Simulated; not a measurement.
# HfBr3: a trial structure relaxed, part 2 of 3

Aim: relax a trial structure of HfBr3 and see where it ends.

DFT PBE, scalar-relativistic, plane waves, PAW. The steps go on from the part before.

**3. A loose first relaxation**

Contents of input.yaml:

```yaml
crystal:
  lattice:
    - [4.60938505, 0.0, 0.0]
    - [-2.30469253, 3.99184455, 0.0]
    - [0.0, 0.0, 7.77402884]
  atoms:
    - { symbol: Hf, position: [0.0, 0.0, 0.50570019] }
    - { symbol: Br, position: [0.33333333, 0.66666667, 0.34808352] }
    - { symbol: Br, position: [0.66666667, 0.33333333, 0.34808352] }
    - { symbol: Br, position: [0.0, 0.0, 0.01448636] }
basis:
  ecutwfc: 420
kpoints:
  mp_grid: { grid: [6, 6, 2] }
hamiltonian:
  xc: pbe
scf:
  occupations: { method: gaussian, width: 0.1 }
  lower_state_search: "off"
output:
  forces: true
  stress: true
  eigenvalues: true
relax:
  adjacent_minimum: "off"
  f_tol: 0.04
  max_steps: 70
  cell: { stress_tol: 0.4 }
```

Launch:

```
$ dft run input.yaml --threads 1 --pin off --max-ram 2560MiB --backend cpu --events-out ev --progress --plain --runs-dir out
```

What it wrote:

```text
Warning: RAYON_NUM_THREADS=1 ignored (pool sized by the plan → 1); use --threads N
Engine: dft, x86_64-unknown-linux-gnu
Pseudopotentials: kind: paw
Pseudopotential: Hf, paw, valence charge 26, recommended cutoff 420 eV (normal), Hf.paw
Pseudopotential: Br, paw, valence charge 7, recommended cutoff 420 eV (normal), Br.paw
Functional definition: PBE
  parameter kappa = 0.804
  parameter beta = 0.06672455060314922
  exchange = pbe_x(kappa = kappa, mu = beta*pi^2/3)
  correlation = pbe_c(beta = beta)
Crystal: 4 atoms, lattice volume = 143.042 Å³
Basis set: ecut = 420 eV, 2791 PW (Γ), exchange–correlation on 64×64×108 points (8 copies of the dense FFT grid, shifted against one another)
Bands: 29, of which v1, the nominal top of the filled ones, is band 24 counted from 1 (23 counted from 0)
Symmetry: 12 space group operations
Space group: P6mm (ITA 183), of the structure as read, at distance tolerance 5.2e-5 Å
k-points: 14 of 72
Non-local potential: Hf, projectors of the file, l = 0: 3, l = 1: 2, l = 2: 2, l = 3: 3
Non-local potential: Br, projectors of the file, l = 0: 2, l = 1: 2, l = 2: 2
PAW form: soft (Blöchl's): semilocal exchange-correlation on the pseudo side does not see the compensation charge
PAW one-centre angular grid: Hf, 590 points (default); XC on 64 Gauss nodes
PAW one-centre angular grid: Br, 110 points (default); XC on 64 Gauss nodes
Initial density: superposition of atomic densities (neutral atoms: chi_scale 0, normalization atom), corrected by the library's trained network
Initial wavefunctions: pseudopotential atomic-orbital guess
Functional: x = pbe(κ = 0.804, μ = 0.2195149727645171), c = pbe(β = 0.06672455060314922)
SCF iter   1: F=—  HF=-24069.112957 eV  |F-HF|=—  |Δ(HF+E_count)|=         —  Δρ=1.18e-2  dr2=5.91e-1  ethr=1.77e-3  ⟨swp⟩=7.3  Hψ=1767  notcnv=0
preconditioner: auto → LDOS  [metal: Δε(μ)=0.032 eV  Ē_g=10.263 eV  σ=0.100 eV  W_gap=0.18  n_scr=34 (ndim 8)  ℏωp=19.4 eV  f_vac=0.208  D(μ)=7.49/eV (n_scr^D=66)  β→1.0]
SCF iter   2: F=—  HF=-24069.038364 eV  |F-HF|=—  |Δ(HF+E_count)|=   7.46e-2  Δρ=6.01e-3  dr2=7.07e-2  ethr=1.26e-3  ⟨swp⟩=2.0  Hψ=638  notcnv=0  defer=10
SCF iter   3: F=—  HF=-24069.041036 eV  |F-HF|=—  |Δ(HF+E_count)|=   2.67e-3  Δρ=3.24e-3  dr2=3.92e-2  ethr=1.50e-4  ⟨swp⟩=3.0  Hψ=778  notcnv=0  defer=10
SCF iter   4: F=—  HF=-24069.039871 eV  |F-HF|=—  |Δ(HF+E_count)|=   1.16e-3  Δρ=1.80e-3  dr2=1.38e-2  ethr=8.35e-5  ⟨swp⟩=2.6  Hψ=751  notcnv=0  defer=10
SCF iter   5: F=—  HF=-24069.038675 eV  |F-HF|=—  |Δ(HF+E_count)|=   1.20e-3  Δρ=6.62e-4  dr2=1.05e-3  ethr=2.94e-5  ⟨swp⟩=2.0  Hψ=587  notcnv=0  defer=10
SCF iter   6: F=—  HF=-24069.038619 eV  |F-HF|=—  |Δ(HF+E_count)|=   5.56e-5  Δρ=3.13e-4  dr2=3.26e-4  ethr=2.24e-6  ⟨swp⟩=2.0  Hψ=633  notcnv=0  defer=10
SCF iter   7: F=—  HF=-24069.038657 eV  |F-HF|=—  |Δ(HF+E_count)|=   3.76e-5  Δρ=7.27e-5  dr2=7.56e-6  ethr=6.93e-7  ⟨swp⟩=2.9  Hψ=727  notcnv=0  defer=10
SCF iter   8: F=—  HF=-24069.038633 eV  |F-HF|=—  |Δ(HF+E_count)|=   2.43e-5  Δρ=2.62e-5  dr2=1.57e-6  ethr=1.61e-8  ⟨swp⟩=2.0  Hψ=687  notcnv=0  defer=10
SCF iter   9: F=—  HF=-24069.038633 eV  |F-HF|=—  |Δ(HF+E_count)|=   4.76e-7  Δρ=7.25e-6  dr2=1.27e-7  ethr=3.35e-9  ⟨swp⟩=2.1  Hψ=657  notcnv=0  defer=10
SCF iter  10: F=-24069.038633 eV  HF=-24069.038633 eV  |F-HF|=8.34e-9  |Δ(HF+E_count)|=   7.82e-8  Δρ=3.18e-6  dr2=2.23e-8  ethr=2.13e-10  ⟨swp⟩=8.9  Hψ=1865  notcnv=0
SCF 1 converged in 10 iterations: F = -24069.038633 eV  dr2 = 2.23e-8
relax step   1: F+E_penalty+E_count = -24069.03863332 eV  Δ(F+E_penalty+E_count) = +0.000e0 eV  max|allowed force component| = 2.366e0 eV/Å  Δτ_max = 0.0000 Å  P = +1.317 GPa  Ω = 143.042 Å³  (10 SCF iters, dr2 threshold 1.00e-7 eV, accepted)
Crystal: 4 atoms, lattice volume = 144.552 Å³
Basis set: ecut = 420 eV, 2815 PW (Γ), exchange–correlation on 64×64×108 points (8 copies of the dense FFT grid, shifted against one another)
Initial density: handed on by an earlier stage of this run
Initial wavefunctions: those handed on with the density
iter 1 solved again at ethr=2.51e-3 eV; its pass at ethr=3.10e-3 eV (dr2=1.18e0 eV) is discarded
SCF iter   1: F=—  HF=-24070.690084 eV  |F-HF|=—  |Δ(HF+E_count)|=         —  Δρ=2.06e-2  dr2=1.19e0  ethr=2.51e-3  ⟨swp⟩=1.0  Hψ=2253  notcnv=0
preconditioner: auto → LDOS  [metal: Δε(μ)=0.057 eV  Ē_g=10.840 eV  σ=0.100 eV  W_gap=0.31  n_scr=22 (ndim 8)  ℏωp=19.3 eV  f_vac=0.218  D(μ)=5.31/eV (n_scr^D=36)  β→1.0]
SCF iter   2: F=—  HF=-24070.587815 eV  |F-HF|=—  |Δ(HF+E_count)|=   1.02e-1  Δρ=1.70e-2  dr2=7.76e-1  ethr=2.51e-3  ⟨swp⟩=3.6  Hψ=888  notcnv=0
SCF iter   3: F=—  HF=-24070.408911 eV  |F-HF|=—  |Δ(HF+E_count)|=   1.79e-1  Δρ=2.54e-3  dr2=1.58e-2  ethr=1.65e-3  ⟨swp⟩=3.0  Hψ=964  notcnv=0  defer=4
SCF iter   4: F=—  HF=-24070.408759 eV  |F-HF|=—  |Δ(HF+E_count)|=   1.52e-4  Δρ=8.20e-4  dr2=1.29e-3  ethr=3.36e-5  ⟨swp⟩=2.4  Hψ=671  notcnv=0  defer=4
SCF iter   5: F=—  HF=-24070.408919 eV  |F-HF|=—  |Δ(HF+E_count)|=   1.60e-4  Δρ=4.28e-4  dr2=3.40e-4  ethr=2.75e-6  ⟨swp⟩=2.0  Hψ=738  notcnv=0  defer=4
SCF iter   6: F=—  HF=-24070.408812 eV  |F-HF|=—  |Δ(HF+E_count)|=   1.07e-4  Δρ=1.68e-4  dr2=8.60e-5  ethr=7.23e-7  ⟨swp⟩=2.0  Hψ=726  notcnv=0  defer=4
SCF iter   7: F=—  HF=-24070.408814 eV  |F-HF|=—  |Δ(HF+E_count)|=   2.27e-6  Δρ=7.82e-5  dr2=1.47e-5  ethr=1.83e-7  ⟨swp⟩=2.2  Hψ=632  notcnv=0  defer=4
SCF iter   8: F=—  HF=-24070.408816 eV  |F-HF|=—  |Δ(HF+E_count)|=   2.48e-6  Δρ=2.47e-5  dr2=1.71e-6  ethr=3.12e-8  ⟨swp⟩=2.4  Hψ=706  notcnv=0  defer=4
SCF iter   9: F=—  HF=-24070.408816 eV  |F-HF|=—  |Δ(HF+E_count)|=   2.05e-7  Δρ=1.43e-5  dr2=7.07e-7  ethr=8.51e-10  ⟨swp⟩=9.2  Hψ=2206  notcnv=0
SCF iter  10: F=-24070.408816 eV  HF=-24070.408816 eV  |F-HF|=3.63e-8  |Δ(HF+E_count)|=   2.50e-8  Δρ=4.44e-6  dr2=6.57e-8  ethr=8.51e-10  ⟨swp⟩=5.1  Hψ=1597  notcnv=0
SCF 2 converged in 10 iterations: F = -24070.408816 eV  dr2 = 6.57e-8
relax step   2: F+E_penalty+E_count = -24070.40881643 eV  Δ(F+E_penalty+E_count) = -1.370e0 eV  max|allowed force component| = 1.923e0 eV/Å  Δτ_max = 0.1950 Å  P = +0.982 GPa  Ω = 144.552 Å³  energy of the carried Pulay correction = -1.196e-4 eV  (10 SCF iters, dr2 threshold 4.00e-7 eV, accepted)
Crystal: 4 atoms, lattice volume = 145.587 Å³
Basis set: ecut = 420 eV, 2837 PW (Γ), exchange–correlation on 64×64×108 points (8 copies of the dense FFT grid, shifted against one another)
iter 1 solved again at ethr=1.89e-3 eV; its pass at ethr=3.10e-3 eV (dr2=8.90e-1 eV) is discarded
SCF iter   1: F=—  HF=-24071.695559 eV  |F-HF|=—  |Δ(HF+E_count)|=         —  Δρ=1.82e-2  dr2=9.00e-1  ethr=1.89e-3  ⟨swp⟩=1.9  Hψ=2496  notcnv=0
preconditioner: auto → LDOS  [metal: Δε(μ)=0.004 eV  Ē_g=11.017 eV  σ=0.100 eV  W_gap=0.02  n_scr=22 (ndim 8)  ℏωp=19.2 eV  f_vac=0.237  D(μ)=9.32/eV (n_scr^D=96)  β→1.0]
SCF iter   2: F=—  HF=-24071.668939 eV  |F-HF|=—  |Δ(HF+E_count)|=   2.66e-2  Δρ=1.79e-2  dr2=7.27e-1  ethr=1.89e-3  ⟨swp⟩=3.6  Hψ=896  notcnv=0
SCF iter   3: F=—  HF=-24071.495356 eV  |F-HF|=—  |Δ(HF+E_count)|=   1.74e-1  Δρ=2.88e-3  dr2=9.37e-3  ethr=1.55e-3  ⟨swp⟩=3.0  Hψ=900  notcnv=0
SCF iter   4: F=—  HF=-24071.496807 eV  |F-HF|=—  |Δ(HF+E_count)|=   1.45e-3  Δρ=8.68e-4  dr2=1.57e-3  ethr=1.99e-5  ⟨swp⟩=2.0  Hψ=778  notcnv=0
SCF iter   5: F=—  HF=-24071.496886 eV  |F-HF|=—  |Δ(HF+E_count)|=   7.89e-5  Δρ=3.78e-4  dr2=2.65e-4  ethr=3.34e-6  ⟨swp⟩=2.0  Hψ=772  notcnv=0
SCF iter   6: F=—  HF=-24071.496847 eV  |F-HF|=—  |Δ(HF+E_count)|=   3.91e-5  Δρ=1.59e-4  dr2=6.54e-5  ethr=5.63e-7  ⟨swp⟩=2.1  Hψ=734  notcnv=0
SCF iter   7: F=—  HF=-24071.496866 eV  |F-HF|=—  |Δ(HF+E_count)|=   1.95e-5  Δρ=6.10e-5  dr2=1.01e-5  ethr=1.39e-7  ⟨swp⟩=2.4  Hψ=758  notcnv=0
SCF iter   8: F=—  HF=-24071.496867 eV  |F-HF|=—  |Δ(HF+E_count)|=   5.16e-7  Δρ=2.34e-5  dr2=1.20e-6  ethr=2.15e-8  ⟨swp⟩=2.0  Hψ=642  notcnv=0
SCF iter   9: F=-24071.496867 eV  HF=-24071.496867 eV  |F-HF|=6.11e-8  |Δ(HF+E_count)|=   5.73e-7  Δρ=8.63e-6  dr2=1.33e-7  ethr=8.51e-10  ⟨swp⟩=8.5  Hψ=2322  notcnv=0
SCF 3 converged in 9 iterations: F = -24071.496867 eV  dr2 = 1.33e-7
relax step   3: F+E_penalty+E_count = -24071.49686734 eV  Δ(F+E_penalty+E_count) = -1.088e0 eV  max|allowed force component| = 1.982e0 eV/Å  Δτ_max = 0.1965 Å  P = +0.275 GPa  Ω = 145.587 Å³  energy of the carried Pulay correction = -2.008e-4 eV  (9 SCF iters, dr2 threshold 4.00e-7 eV, accepted)
[... from here on, the SCF cycles and remarks between the steps are left out ...]
relax step   4: F+E_penalty+E_count = -24072.37995118 eV  Δ(F+E_penalty+E_count) = -8.831e-1 eV  max|allowed force component| = 2.471e0 eV/Å  Δτ_max = 0.1907 Å  P = +0.210 GPa  Ω = 145.172 Å³  energy of the carried Pulay correction = -1.683e-4 eV  (11 SCF iters, dr2 threshold 4.00e-7 eV, accepted)
relax step   5: F+E_penalty+E_count = -24073.05397287 eV  Δ(F+E_penalty+E_count) = -6.740e-1 eV  max|allowed force component| = 9.994e-1 eV/Å  Δτ_max = 0.1970 Å  P = +1.309 GPa  Ω = 144.666 Å³  energy of the carried Pulay correction = -1.286e-4 eV  (10 SCF iters, dr2 threshold 4.00e-7 eV, accepted)
relax step   6: F+E_penalty+E_count = -24073.18818077 eV  Δ(F+E_penalty+E_count) = -1.342e-1 eV  max|allowed force component| = 1.776e0 eV/Å  Δτ_max = 0.1553 Å  P = +1.585 GPa  Ω = 146.800 Å³  energy of the carried Pulay correction = -2.954e-4 eV  (11 SCF iters, dr2 threshold 4.00e-7 eV, accepted)
relax step   7: F+E_penalty+E_count = -24073.38536486 eV  Δ(F+E_penalty+E_count) = -1.972e-1 eV  max|allowed force component| = 7.681e-1 eV/Å  Δτ_max = 0.2000 Å  P = -0.770 GPa  Ω = 143.504 Å³  energy of the carried Pulay correction = -3.677e-5 eV  (9 SCF iters, dr2 threshold 4.00e-7 eV, accepted)
relax step   8: F+E_penalty+E_count = -24073.60156611 eV  Δ(F+E_penalty+E_count) = -2.162e-1 eV  max|allowed force component| = 8.649e-1 eV/Å  Δτ_max = 0.1791 Å  P = -1.391 GPa  Ω = 134.552 Å³  energy of the carried Pulay correction = +6.965e-4 eV  (9 SCF iters, dr2 threshold 4.00e-7 eV, accepted)
relax step   9: F+E_penalty+E_count = -24073.92077059 eV  Δ(F+E_penalty+E_count) = -3.192e-1 eV  max|allowed force component| = 1.395e0 eV/Å  Δτ_max = 0.1531 Å  P = -1.426 GPa  Ω = 125.645 Å³  energy of the carried Pulay correction = +1.475e-3 eV  (8 SCF iters, dr2 threshold 4.00e-7 eV, accepted)
relax step  10: F+E_penalty+E_count = -24074.20656066 eV  Δ(F+E_penalty+E_count) = -2.858e-1 eV  max|allowed force component| = 1.254e0 eV/Å  Δτ_max = 0.1574 Å  P = +0.268 GPa  Ω = 116.895 Å³  energy of the carried Pulay correction = +2.292e-3 eV  (8 SCF iters, dr2 threshold 4.00e-7 eV, accepted)
relax step  11: F+E_penalty+E_count = -24074.26662902 eV  Δ(F+E_penalty+E_count) = -6.007e-2 eV  max|allowed force component| = 1.363e-2 eV/Å  Δτ_max = 0.0825 Å  P = +0.202 GPa  Ω = 116.145 Å³  energy of the carried Pulay correction = +2.364e-3 eV  (7 SCF iters, dr2 threshold 4.00e-7 eV, accepted)
Basis set: ecut = 420 eV, 2255 PW (Γ), exchange–correlation on 72×72×72 points (8 copies of the dense FFT grid, shifted against one another)
Initial wavefunctions: pseudopotential atomic-orbital guess (no wavefunctions were taken with the density)
iter 1 solved again at ethr=2.41e-7 eV; its pass at ethr=3.10e-3 eV (dr2=1.13e-4 eV) is discarded
SCF iter   1: F=—  HF=-24074.267362 eV  |F-HF|=—  |Δ(HF+E_count)|=         —  Δρ=1.48e-4  dr2=2.67e-6  ethr=2.41e-7  ⟨swp⟩=4.2  Hψ=3036  notcnv=0
preconditioner: auto → LDOS  [metal: Δε(μ)=0.094 eV  Ē_g=11.790 eV  σ=0.100 eV  W_gap=0.45  n_scr=20 (ndim 8)  ℏωp=21.5 eV  f_vac=0.149  D(μ)=1.99/eV (n_scr^D=8)  β→1.0]
SCF iter   2: F=—  HF=-24074.267440 eV  |F-HF|=—  |Δ(HF+E_count)|=   7.79e-5  Δρ=9.14e-5  dr2=7.78e-6  ethr=5.69e-9  ⟨swp⟩=3.2  Hψ=925  notcnv=0
SCF iter   3: F=—  HF=-24074.267423 eV  |F-HF|=—  |Δ(HF+E_count)|=   1.71e-5  Δρ=2.94e-5  dr2=8.17e-7  ethr=5.69e-9  ⟨swp⟩=2.6  Hψ=838  notcnv=0
SCF iter   4: F=—  HF=-24074.267422 eV  |F-HF|=—  |Δ(HF+E_count)|=   6.68e-7  Δρ=3.44e-6  dr2=1.02e-8  ethr=1.74e-9  ⟨swp⟩=2.0  Hψ=705  notcnv=0
SCF iter   5: F=-24074.267422 eV  HF=-24074.267422 eV  |F-HF|=1.82e-10  |Δ(HF+E_count)|=   5.12e-9  Δρ=9.54e-7  dr2=5.93e-10  ethr=5.45e-12  ⟨swp⟩=6.6  Hψ=1838  notcnv=0
SCF 12 converged in 5 iterations: F = -24074.267422 eV  dr2 = 5.93e-10
relax step  12: F+E_penalty+E_count = -24074.26742195 eV  Δ(F+E_penalty+E_count) = -7.929e-4 eV  max|allowed force component| = 1.351e-2 eV/Å  Δτ_max = 0.0000 Å  P = +0.232 GPa  Ω = 116.145 Å³  stress off target by 3.86e-1 GPa  SCF on the basis re-selected at this cell (its energy is not comparable with the rows above)  (5 SCF iters)
basis re-selected at this cell: Δ(F+E_penalty+E_count) = -7.929e-4 eV, ΔP = +0.030 GPa vs the last step (what re-selecting the basis moved, of the pressure what is left beyond the Pulay correction that the steps carried, after the strain that the cell walked since its last selection, with what the two solves' SCF thresholds leave and, on support functions, any second-order correction that the steps lacked; it is no measure of the basis error at this ecutwfc). The dense FFT grid was sized anew with the basis: this SCF ran on 36×36×36 points, the steps before it on 32×32×54, so part of this shift can come from that change (see relax.cell in the input reference). This SCF's stress stands 3.86e-1 GPa from its target on what of the cell is left free (relax.cell.stress_tol is 4.00e-1 GPa) and its largest allowed force component is 1.35e-2 eV/Å (relax.f_tol is 4.00e-2 eV/Å): within both
SCF converged after 5 iterations
Free energy (F): -24074.267422 eV
Harris-Foulkes:  -24074.267422 eV  (|F-HF|=1.82e-10)
Internal energy: -24074.257463 eV  (E = F + TS)
E sigma→0 (E₀):  -24074.262442 eV
Entropy (-TS):   -0.009959 eV (-2.490 meV/atom)
Fermi energy:    7.983348 eV
--- Per-component energies (eV) ---
  E_band       = -329.549447
  E_kinetic    = 820.409576
  E_local      = -8882.019227  (includes V_loc(G=0)·N_el)
  E_nonlocal   = -1034.399517
  E_hartree    = 3972.448432
  E_xc         = -1091.173034
  E_vxc        = -574.227867  (∫ρ·V_xc dr)
  E_paw        = -13664.526421  (= ΣΔE_a)
  E_vpaw       = 1395.791495  (= ΣTr[D̂ρ^β])
  E_aug_tail   = -0.000002  (compensation charges beyond the density's cutoff)
  E_ewald      = -4194.997270
  E_smearing   = -0.009959  (= −TS)
  E_closure    = 0.000000  (closes the sum)
  Σ components = -24074.267422   (vs F -24074.267422, Δ=0.00e0)
--- Forces (eV/Å), atoms counted from 1 ---
  atom   1  Hf     0.00000000    -0.00000000     0.01130702
  atom   2  Br     0.00000000    -0.00000000     0.00109140
  atom   3  Br    -0.00000000     0.00000000     0.00109140
  atom   4  Br     0.00000000    -0.00000000    -0.01352033
  max |Σ_I F_I| component: 3.05e-5 eV/Å
--- Stress (GPa, compression-positive) ---
        0.385932      -0.000000      -0.000000
       -0.000000       0.385932       0.000000
       -0.000000       0.000000      -0.076572
  P = ⅓ Tr σ = 0.2318 GPa (2.318 kbar)
--- Band table (eV; the first three rows and the last of 14) ---
  k-point 0: bands = ["-55.9974", "-24.6527", "-24.6527", "-24.5666", "-9.6478", "-8.5904", "-7.4680", "-6.0286", "-5.9965", "-5.9470", "-5.9410", "-5.9410", "-5.9314", "-5.9314", "1.0174", "1.0174", "2.1336", "3.5276", "3.5276", "4.0515", "5.0757", "5.0757", "5.0923", "7.8085", "7.8085", "8.8804", "9.3839", "10.7672", "10.7672"]
  k-point 1: bands = ["-55.9974", "-24.6525", "-24.6525", "-24.5755", "-9.5768", "-8.3932", "-7.4637", "-6.0286", "-5.9964", "-5.9410", "-5.9410", "-5.9299", "-5.9299", "-5.9057", "1.0353", "1.0353", "1.0428", "2.8509", "3.5144", "3.5144", "4.4769", "4.4769", "4.9787", "8.9722", "9.5233", "9.5233", "10.7760", "10.7760", "12.9205"]
  k-point 2: bands = ["-55.9974", "-24.6546", "-24.6531", "-24.5665", "-9.5221", "-8.5940", "-7.6322", "-6.0290", "-6.0098", "-5.9469", "-5.9410", "-5.9409", "-5.9315", "-5.9306", "1.0357", "1.3414", "2.2397", "3.4797", "3.6198", "3.9242", "4.3916", "4.9299", "4.9915", "7.7566", "7.9957", "9.3806", "9.7760", "10.6935", "10.7588"]
  k-point 13: bands = ["-55.9974", "-24.6573", "-24.6573", "-24.5752", "-8.5825", "-8.5825", "-8.3706", "-6.0350", "-6.0306", "-5.9410", "-5.9410", "-5.9269", "-5.9269", "-5.9036", "-0.1331", "1.5007", "2.5676", "2.5676", "3.1584", "3.1584", "4.7141", "4.7141", "6.2138", "8.7122", "8.7122", "9.6950", "9.6950", "9.6950", "11.9218"]
--- Relaxed structure (11 steps of the walk, 11 accepted, 1 SCFs on fresh bases) ---
  F+E_penalty+E_count = -24074.26742195 eV   max|allowed force component| = 1.351e-2 eV/Å   (the final SCF, on the basis selected at the relaxed cell)
  cell:  # Å, volume = 116.1455 Å³
    - [5.081523976495401, 3.1824409256615715e-9, -1.302582902777381e-33]
    - [-2.540761991003775, 4.400728851993515, 1.2375226080274039e-33]
    - [-2.769454904506884e-33, 1.5233980148862818e-33, 5.193781804216256]
  atoms:
    - { symbol: Hf, position: [-6.229492510555561e-35, 6.376818861665662e-35, 0.429036135624875] }
    - { symbol: Br, position: [0.33333333333333326, 0.6666666666666665, 0.42903025351777385] }
    - { symbol: Br, position: [0.6666666666666665, 0.33333333333333326, 0.42903025351777385] }
    - { symbol: Br, position: [5.751619867088282e-35, 1.0572603486085381e-34, -0.07074305266042313] }
```

It took 4.2 min on 1 thread of Intel Xeon at 2.50GHz (Skylake/Cascade Lake), shared host; peak memory 0.4 GiB.

Step by step:

| step | E - E(step 1) (eV/cell) | largest force component (eV/Å) | pressure (GPa) | volume (Å³) |
| --- | --- | --- | --- | --- |
| 1 | 0.0000 | 2.3656 | 1.32 | 143.04 |
| 2 | -1.3702 | 1.9228 | 0.98 | 144.55 |
| 3 | -2.4582 | 1.9820 | 0.27 | 145.59 |
| 4 | -3.3413 | 2.4713 | 0.21 | 145.17 |
| 5 | -4.0153 | 0.9994 | 1.31 | 144.67 |
| 6 | -4.1495 | 1.7763 | 1.58 | 146.80 |
| 7 | -4.3467 | 0.7681 | -0.77 | 143.50 |
| 8 | -4.5629 | 0.8649 | -1.39 | 134.55 |
| 9 | -4.8821 | 1.3950 | -1.43 | 125.64 |
| 10 | -5.1679 | 1.2536 | 0.27 | 116.90 |
| 11 | -5.2280 | 0.0136 | 0.20 | 116.15 |
| 12 | -5.2288 | 0.0135 | 0.23 | 116.15 |

Step 1 is the start. Step 12 repeats the geometry before it on a plane-wave basis chosen anew for that cell, so its energy need not be comparable with the rows above.

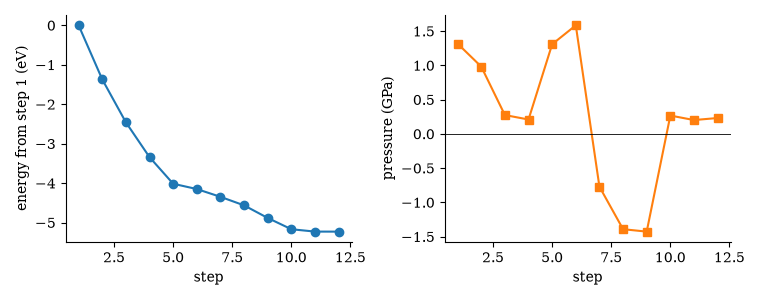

Energy and pressure along the relaxation.

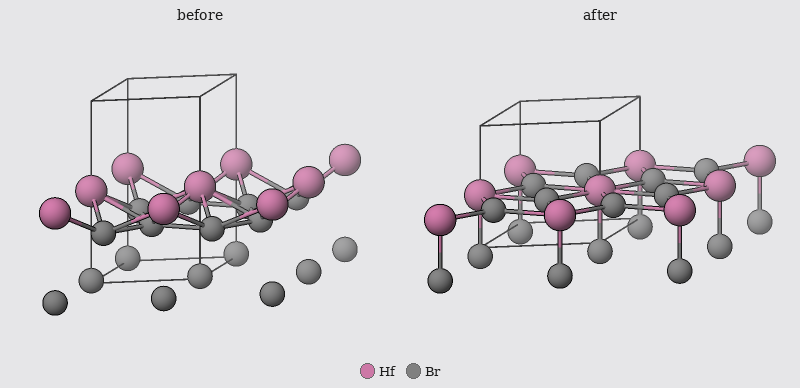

The structure before (left) and after (right) the relaxation, drawn at the same scale.

|  | before | after | change |
| --- | --- | --- | --- |
| a (Å) | 4.609 | 5.082 | +10.2 % |
| b (Å) | 4.609 | 5.082 | +10.2 % |
| c (Å) | 7.774 | 5.194 | -33.2 % |
| volume (Å³/atom) | 35.76 | 29.04 | -18.8 % |
| shortest distance (Å) | 2.661 | 2.596 | -2.5 % |
| space group (0.01 Å) | P6mm | P6/mmm | changed |

The run keeps the 12 symmetry operations of the start, so it could not have lowered the symmetry.

**4. Another rough relaxation**

The end of the coarse run is made exact in the group found at a tolerance of 0.06 Å and reduced to its primitive cell.

Contents of input.yaml:

```yaml
crystal:
  lattice:
    - [5.0815239765, 0.0, 0.0]
    - [-2.5407619882, 4.4007288536, 0.0]
    - [0.0, 0.0, 5.1937818042]
  atoms:
    - { symbol: Hf, position: [0.0, 0.0, 0.0] }
    - { symbol: Br, position: [0.3333333333, 0.6666666667, 0.0] }
    - { symbol: Br, position: [0.6666666667, 0.3333333333, 0.0] }
    - { symbol: Br, position: [0.0, 0.0, 0.5] }
basis:
  ecutwfc: 420
kpoints:
  mp_grid: { grid: [6, 6, 4] }
hamiltonian:
  xc: pbe
scf:
  occupations: { method: gaussian, width: 0.1 }
  lower_state_search: "off"
output:
  forces: true
  stress: true
  eigenvalues: true
relax:
  adjacent_minimum: "off"
  f_tol: 0.04
  max_steps: 70
  cell: { stress_tol: 0.4 }
```

Launch:

```
$ dft run input.yaml --threads 1 --pin off --max-ram 2560MiB --backend cpu --events-out ev --progress --plain --runs-dir out
```

What it wrote, cut to the lines that bear on the results:

```text
[...]
relax step   4: F+E_penalty+E_count = -24074.14940216 eV  Δ(F+E_penalty+E_count) = -1.739e-4 eV  max|allowed force component| = 2.220e-16 eV/Å  Δτ_max = 0.0000 Å  P = -0.031 GPa  Ω = 118.040 Å³  stress off target by 7.49e-2 GPa  SCF on the basis re-selected at this cell (its energy is not [...]
SCF converged after 4 iterations
Free energy (F): -24074.149402 eV
[...]
E sigma→0 (E₀):  -24074.139879 eV
[...]
  cell:  # Å, volume = 118.0400 Å³
    - [5.12454978399538, -2.911210215411687e-11, 0.0]
    - [-2.562274891972478, 4.437990295912612, 0.0]
    - [0.0, 0.0, 5.1902357254831495]
  atoms:
    - { symbol: Hf, position: [4.319996040835019e-36, 6.154296423136453e-35, 0.0] }
    - { symbol: Br, position: [0.33333333333333337, 0.6666666666666669, 0.0] }
    - { symbol: Br, position: [0.6666666666666669, 0.33333333333333337, 0.0] }
    - { symbol: Br, position: [-7.498450664884491e-35, -4.969024519468183e-35, 0.5000000000000001] }
```

It took 48 s on 1 thread of Intel Xeon at 2.50GHz (Skylake/Cascade Lake), shared host; peak memory 0.42 GiB.

(Continued in part 3 of 3.)
